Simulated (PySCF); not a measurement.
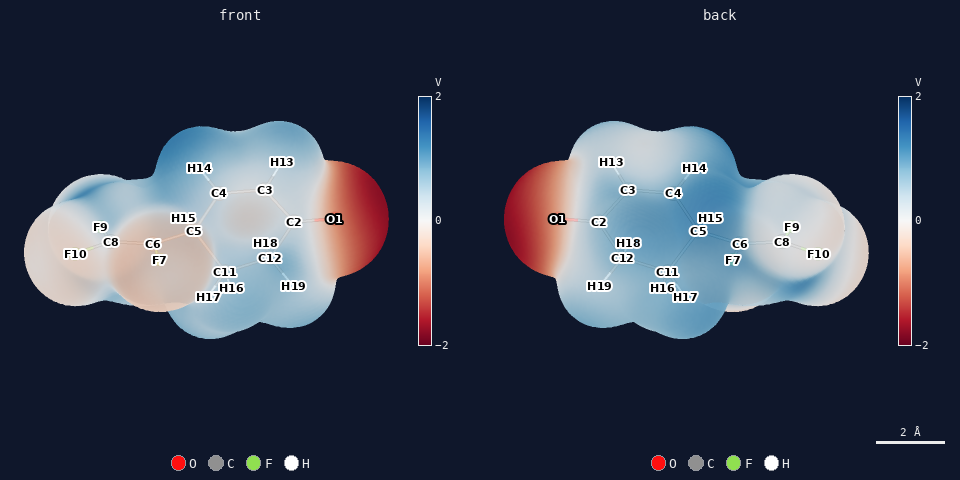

*C8H7F3O (SMILES O=C1C=C[C@H](C(F)=C(F)F)CC1). The electrostatic potential painted on the density surface at 0.002 e/bohr³, seen from the front and from behind; the colour scale runs from red (negative) to blue (positive).*

Geometry: PBE0-D3(BJ)/def2-SVP.

Level of theory: PySCF, PBE0/pcSseg-1, SCF density, gas phase, non-relativistic.

```xyz
19

O    -3.3157    0.9854    1.0771
C    -2.2468    0.5994    0.6587
C    -1.6763   -0.7027    1.0680
C    -0.4867   -1.1382    0.6274
C     0.4064   -0.3345   -0.2834
C     1.8443   -0.5687    0.0344
F     2.2312   -0.2194    1.2648
C     2.7551   -1.0673   -0.8009
F     2.4700   -1.4440   -2.0267
F     4.0166   -1.2467   -0.5108
C     0.0579    1.1573   -0.2160
C    -1.4399    1.3837   -0.3542
H    -2.2973   -1.3089    1.7329
H    -0.1289   -2.1310    0.9215
H     0.2496   -0.7005   -1.3151
H     0.4059    1.5469    0.7549
H     0.6090    1.7023   -0.9969
H    -1.7799    1.0509   -1.3528
H    -1.7149    2.4439   -0.2637
```

Where is the surface potential most negative and most positive?

The most negative region (about −1.7 V, or −39 kcal/mol for a unit charge) lies over O1, the most positive (about +1.3 V, or +30 kcal/mol for a unit charge) over C8, H14 and H15. O1 is a likely acceptor of a hydrogen bond.

How polar is the molecule by this calculation?

Its dipole moment is 2.53 D.

Timing: the PBE0/pcSseg-1 NMR shielding run behind this (19 atoms in its input) took 46 s (wall time) on 2 threads of Intel Xeon Platinum 8488C, with a peak memory of 1.9 GiB. The host was shared, so the time is rough.
